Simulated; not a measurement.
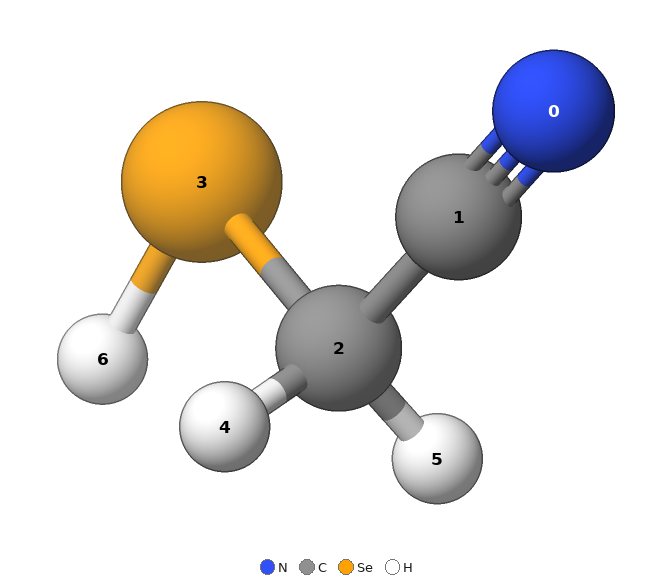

Starting geometry of the run. Atoms are numbered from 0, in the order of the input.

Input file:

```yaml
crystal:
  periodic: [false, false, false]
  atoms:
    - {symbol: N, position_ang: [-0.637134, -1.626645, 1.825170]}
    - {symbol: C, position_ang: [-0.213887, -0.864480, 1.075846]}
    - {symbol: C, position_ang: [0.307307, 0.091145, 0.127094]}
    - {symbol: Se, position_ang: [-0.964519, 0.271595, -1.367191]}
    - {symbol: H, position_ang: [1.265564, -0.257783, -0.256135]}
    - {symbol: H, position_ang: [0.432296, 1.058647, 0.612058]}
    - {symbol: H, position_ang: [-0.128327, 1.259420, -2.062641]}
basis:
  gaussian: {orbitals: "6-31G*"}
hamiltonian: {xc: {name: r2SCAN}, dispersion: d3bjatm}
md: {timestep: 0.5 fs, n_steps: 20, ensemble: nvt_nose_hoover, temperature: 1000, initial_velocities: maxwell_boltzmann, seed: 823}
```

It was started with:

```sh
dft run in.yaml --threads 2 --pin off --events-out ev --progress --plain --max-ram 4352MiB
```

Result (its end):

```
mean field -68950.51930602 eV, -2533.8848481557 hartree, gradient 2.4e-5 eV, S^2 0.000000; 1 other end points of the search recorded, 0 dependent functions left out
the calculation of the forces begins
reference -68950.51931286 eV, -2533.8848484071 hartree; 28, 28 occupied and 58, 58 virtual orbitals, 1006 factors
md step    20: t =    10.00 fs  T =   483.4 K  F+E_penalty+E_count = -68950.55902691 eV  E_kin = 0.312444 eV  conserved = -68950.24741411 eV  (49 SCF iters)
Total energy: -68950.55903375 eV, -2533.8863081227 hartree
Atom 0 at    -0.642783    -1.639160     1.865488 Å, force     0.156220     0.467079    -0.511466 eV/Å
Atom 1 at    -0.224062    -0.903171     1.056747 Å, force     1.142594     0.108592    -0.904460 eV/Å
Atom 2 at     0.293686     0.119168     0.062755 Å, force    -0.602005     0.003707     2.945958 eV/Å
Atom 3 at    -0.960699     0.276161    -1.360359 Å, force    -1.459997    -0.250235    -0.529448 eV/Å
Atom 4 at     1.294044     0.069452    -0.352491 Å, force     0.312867    -1.019663     0.256624 eV/Å
Atom 5 at     0.309445     1.012084     0.716919 Å, force    -0.102924     0.168835    -0.498418 eV/Å
Atom 6 at     0.028805     0.922033    -2.172444 Å, force     0.553245     0.521684    -0.758789 eV/Å
Dipole moment:     0.490210     0.569481    -0.455862 e Å
```

Self-consistency was reached.

Time and hardware: the run behind this (7 atoms in its input) needed 50 s of wall time on 2 threads of Arm Neoverse V2. The host was shared, so the time is rough. The program was a development build.
